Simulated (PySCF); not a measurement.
# NMR shielding calculation, with input and output: C₄H₇OPSi

C₄H₇OPSi, SMILES P[SiH2]c1ccco1, computed with GIAO PBE0/pcSseg-1 NMR shielding, non-relativistic, gas phase (PySCF 2.14.0).

The geometry comes from this level: GFN2-xTB, NEB image 0 of 0 to 8. It belongs to a series of runs on one base structure; here: NEB image 0 of 0 to 8. Figures and captions count atoms from 1; the log counts them from 0 in places.

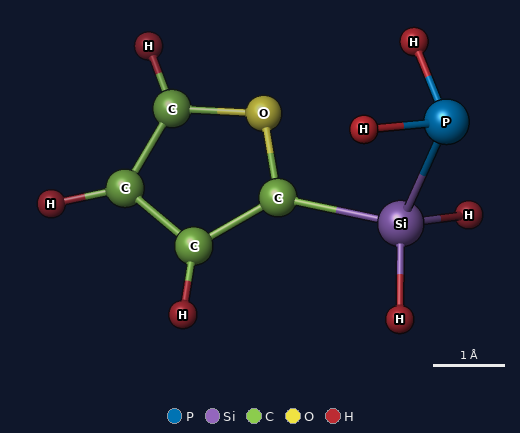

**Figure 1.** The input geometry (ball-and-stick view, seen at a tilt). Bond lengths as drawn: C–C 1.36 to 1.41 Å, C–H 1.07 Å, C–O 1.34 to 1.36 Å, C–Si 1.88 Å, H–P 1.38 to 1.39 Å, H–Si 1.46 to 1.47 Å and P–Si 2.25 Å.

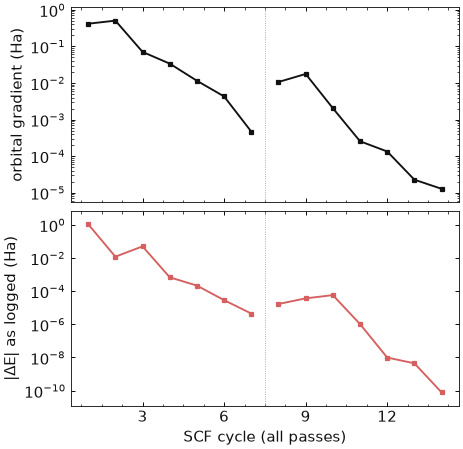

**Figure 2.** Convergence of the self-consistent field: orbital gradient and size of the energy change against the SCF cycle. The dotted line marks the change from a coarse to the final integration grid. The first 7 cycles use a coarse grid, the final grid takes over at cycle 8, and the field converges after 14 cycles in all.

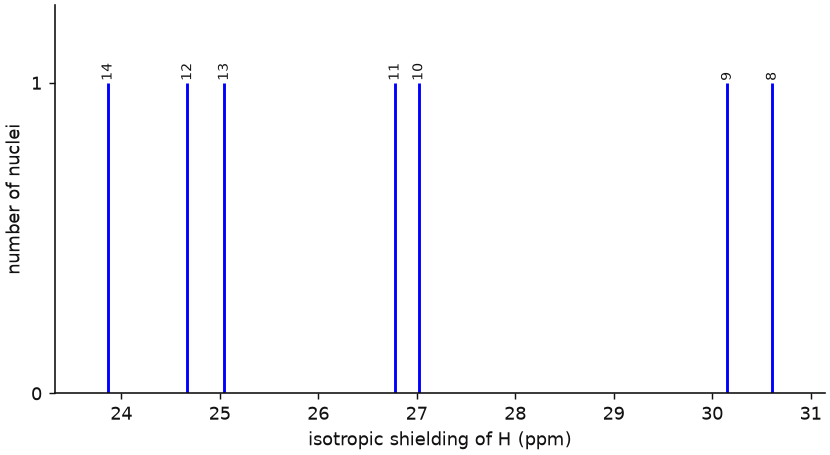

**Figure 3.** Isotropic shieldings of the hydrogen nuclei in this fixed geometry, labelled by atom number; shielding grows to the right, so chemical shift grows to the left. The least shielded is H14 (23.9 ppm), the most shielded H8 (30.6 ppm).

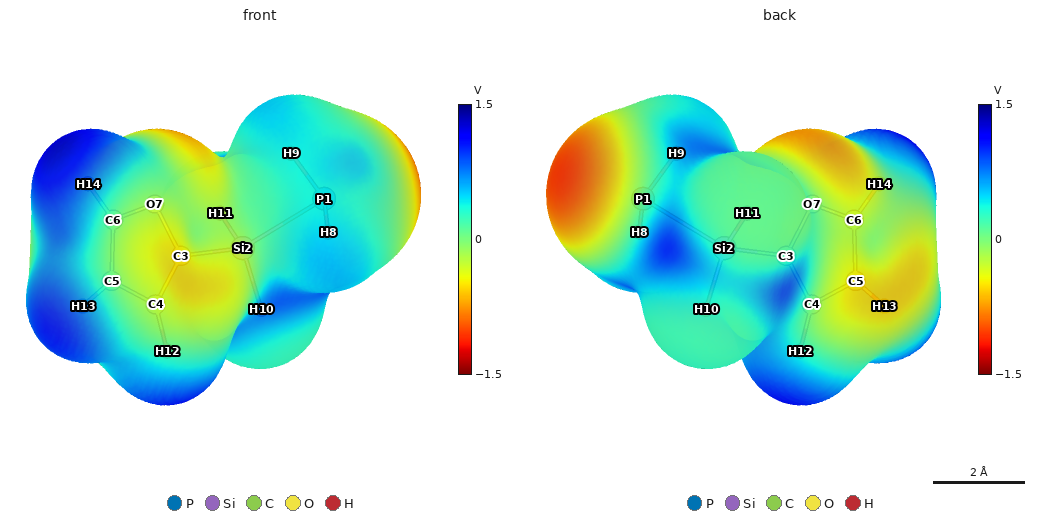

**Figure 4.** The electrostatic potential painted on the density surface at 0.002 e/bohr³, seen at a tilt and from behind; the colour scale runs from red (negative) to blue (positive). Its dipole moment is 1.98 D.

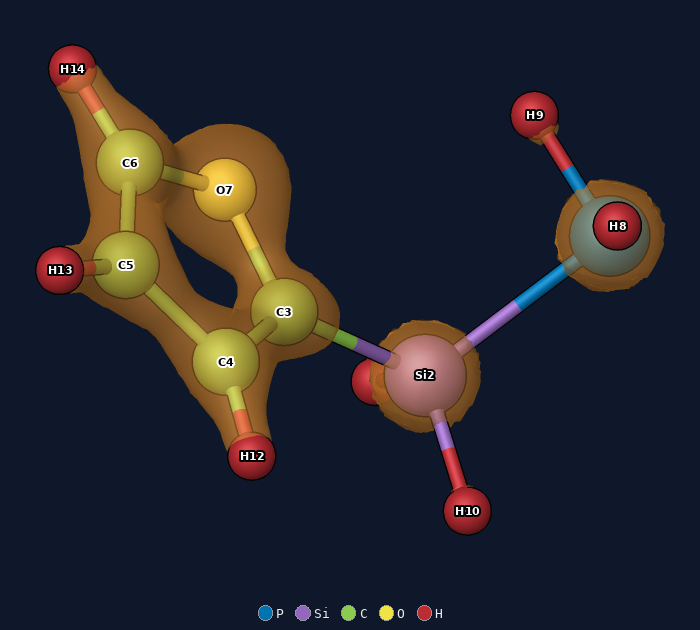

**Figure 5.** Isosurface of the electron density at 1.5 e/Å³ (orange), seen at a tilt. At this value the surface falls into seven separate pieces. It is pinched off along the C–Si (1.88 Å) and Si–P (2.25 Å) contacts. On the grid the lowest density along these lines, outside the cores, is 2 e/Å³ (C–O, 1.34 Å), 2.2 e/Å³ (C–C, 1.36 Å), 0.78 e/Å³ (C–Si, 1.88 Å) and 0.65 e/Å³ (Si–P, 2.25 Å).

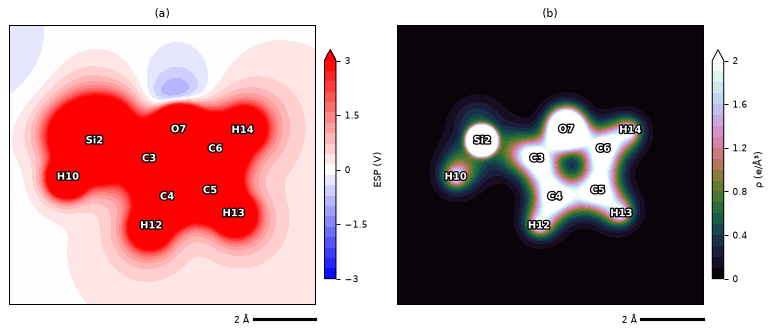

**Figure 6.** (a) electrostatic potential; (b) total electron density on the plane of atoms C4, C5 and H13. Atoms in the plane: Si, C, O and H. C–C (1.36 Å): ρ is about 2.2 e/Å³ halfway. C–Si (1.88 Å): ρ at the midpoint is about 0.94 e/Å³. C–H (1.07 Å): ρ is about 2.1 e/Å³ halfway. C–C (1.41 Å): ρ is about 2 e/Å³ halfway.

The input and output of the run follow.

**Input file**
```
{"job": {"kind": "nmr", "xc": "PBE0", "basis": "pcSseg-1", "pop": false}, "charge": 0, "multiplicity": 1}
P      3.012700    -0.441100     0.756900
Si     1.616400     0.065500    -0.929200
C     -0.175300     0.125800    -0.375100
C     -1.278900    -0.630900    -0.668800
C     -2.345900    -0.110500     0.095700
C     -1.819400     0.925800     0.805000
O     -0.517400     1.074700     0.531600
H      2.275800    -1.522000     1.213600
H      2.422100     0.417800     1.667400
H      1.724700    -0.977400    -1.951000
H      2.015600     1.378300    -1.443500
H     -1.315800    -1.455700    -1.350600
H     -3.359000    -0.456800     0.116600
H     -2.256300     1.606100     1.509400
```

The first line tells a small driver script what to run in PySCF; the rest is the geometry in Å.

Launched with:
```bash
OMP_NUM_THREADS=1 python <driver script> task.json out
```

**What the program printed**
```
coarse grid: 13024 points
cycle   1  E = -862.0223940649  dE =  1.089e+00  |g| = 4.164e-01  |ddm| = 3.519e+00
cycle   2  E = -862.0103784901  dE =  1.202e-02  |g| = 5.056e-01  |ddm| = 7.460e-01
cycle   3  E = -862.0606043516  dE = -5.023e-02  |g| = 7.059e-02  |ddm| = 3.651e-01
cycle   4  E = -862.0612893532  dE = -6.850e-04  |g| = 3.374e-02  |ddm| = 6.016e-02
cycle   5  E = -862.0615056600  dE = -2.163e-04  |g| = 1.147e-02  |ddm| = 3.440e-02
cycle   6  E = -862.0615344026  dE = -2.874e-05  |g| = 4.275e-03  |ddm| = 1.376e-02
cycle   7  E = -862.0615388496  dE = -4.447e-06  |g| = 4.664e-04  |ddm| = 3.990e-03
final grid: 117496 points
cycle   8  E = -862.1128563854  dE = -1.686e-05  |g| = 1.063e-02  |ddm| = 2.823e-02
cycle   9  E = -862.1128195532  dE =  3.683e-05  |g| = 1.760e-02  |ddm| = 1.790e-02
cycle  10  E = -862.1128771879  dE = -5.763e-05  |g| = 2.041e-03  |ddm| = 1.179e-02
cycle  11  E = -862.1128782208  dE = -1.033e-06  |g| = 2.546e-04  |ddm| = 2.074e-03
cycle  12  E = -862.1128782307  dE = -9.895e-09  |g| = 1.336e-04  |ddm| = 2.703e-04
cycle  13  E = -862.1128782352  dE = -4.442e-09  |g| = 2.264e-05  |ddm| = 1.295e-04
cycle  14  E = -862.1128782352  dE = -7.822e-11  |g| = 1.274e-05  |ddm| = 3.149e-05
converged SCF energy = -862.1128782352

GIAO shielding tensors (ppm)
atom      isotropic    diamagn.    paramagn.     s11        s22        s33       span
  0 P      602.307     967.322    -365.016    556.140    601.381    649.399     93.259
  1 Si     411.212     881.219    -470.007    372.997    421.778    438.862     65.864
  2 C       29.590     258.327    -228.737    -46.459     26.298    108.932    155.391
  3 C       58.526     254.641    -196.115    -39.402     59.629    155.352    194.755
  4 C       70.079     257.703    -187.624    -17.836     65.295    162.778    180.614
  5 C       33.028     251.199    -218.172    -47.121     38.763    107.441    154.563
  6 O       16.898     398.168    -381.270   -131.855    -79.257    261.805    393.660
  7 H       30.608      31.506      -0.897     25.926     28.026     37.873     11.947
  8 H       30.153      31.569      -1.416     24.690     28.085     37.684     12.994
  9 H       27.019      29.264      -2.245     22.898     26.055     32.102      9.205
 10 H       26.777      28.593      -1.815     23.285     25.084     31.963      8.678
 11 H       24.671      33.081      -8.410     22.569     23.929     27.514      4.945
 12 H       25.044      31.399      -6.355     23.126     25.680     26.326      3.200
 13 H       23.863      30.008      -6.145     21.044     24.701     25.843      4.799
```

**Summary**

- outcome: converged
- total energy: −862.112878 hartree
- HOMO: −6.67 eV
- LUMO: −0.43 eV
- dipole moment: 1.98 D
- isotropic shielding, P: 602.3 ppm
- isotropic shielding, Si: 411.2 ppm
- isotropic shielding, C: 29.6 to 70.1 ppm
- isotropic shielding, O: 16.9 ppm
- isotropic shielding, H: 23.9 to 30.6 ppm
- hardware: 1 CPU thread, shared host
- wall time: 71 s
- peak memory: 0.76 GiB

Hardware: one thread of Intel Xeon at 2.5 GHz. The machine was shared with other jobs.
